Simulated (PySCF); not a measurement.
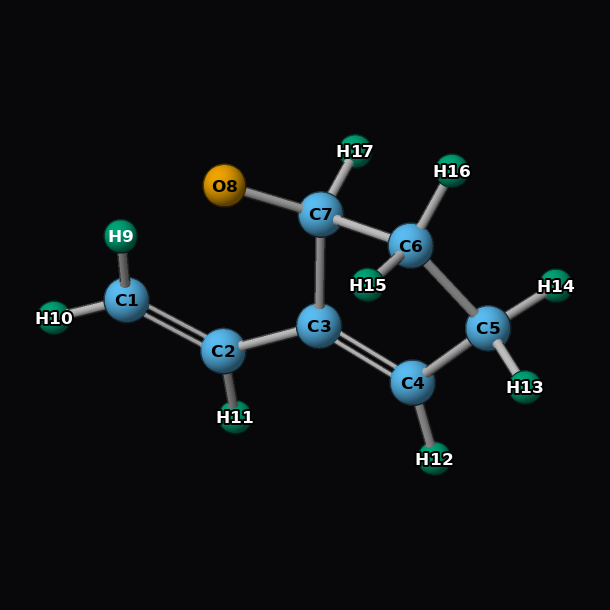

The questions are on Mulliken spin populations. State: neutral, doublet. The geometry was computed by an optimisation with GFN2-xTB. No frequency run is at hand to confirm it as a minimum. Method: UKS B3LYP, pcH-1 on C H O, non-relativistic (PySCF 2.14.0).

List the Mulliken spin populations.

```json
{"atom": "C1", "value (e)": "0.05"}
{"atom": "C2", "value (e)": "−0.01"}
{"atom": "C3", "value (e)": "0.13"}
{"atom": "C4", "value (e)": "0.00"}
{"atom": "C5", "value (e)": "0.00"}
{"atom": "C6", "value (e)": "0.09"}
{"atom": "C7", "value (e)": "−0.05"}
{"atom": "O8", "value (e)": "0.77"}
{"atom": "H9", "value (e)": "−0.01"}
{"atom": "H10", "value (e)": "0.01"}
{"atom": "H11", "value (e)": "0.02"}
{"atom": "H12", "value (e)": "0.01"}
{"atom": "H13", "value (e)": "0.00"}
{"atom": "H14", "value (e)": "0.00"}
{"atom": "H15", "value (e)": "0.00"}
{"atom": "H16", "value (e)": "0.00"}
{"atom": "H17", "value (e)": "0.00"}
```

The run warned: orbitally degenerate or nearly so: second-order g, spin-orbit hyperfine and D do not apply.

Mulliken values depend strongly on the basis set.

Time and hardware: the PySCF run behind this (17 atoms in its input) needed 2.5 min (wall time) on one thread of Arm Neoverse N1, with a peak memory of 1.1 GiB. The host was shared with other jobs, which can slow a run.
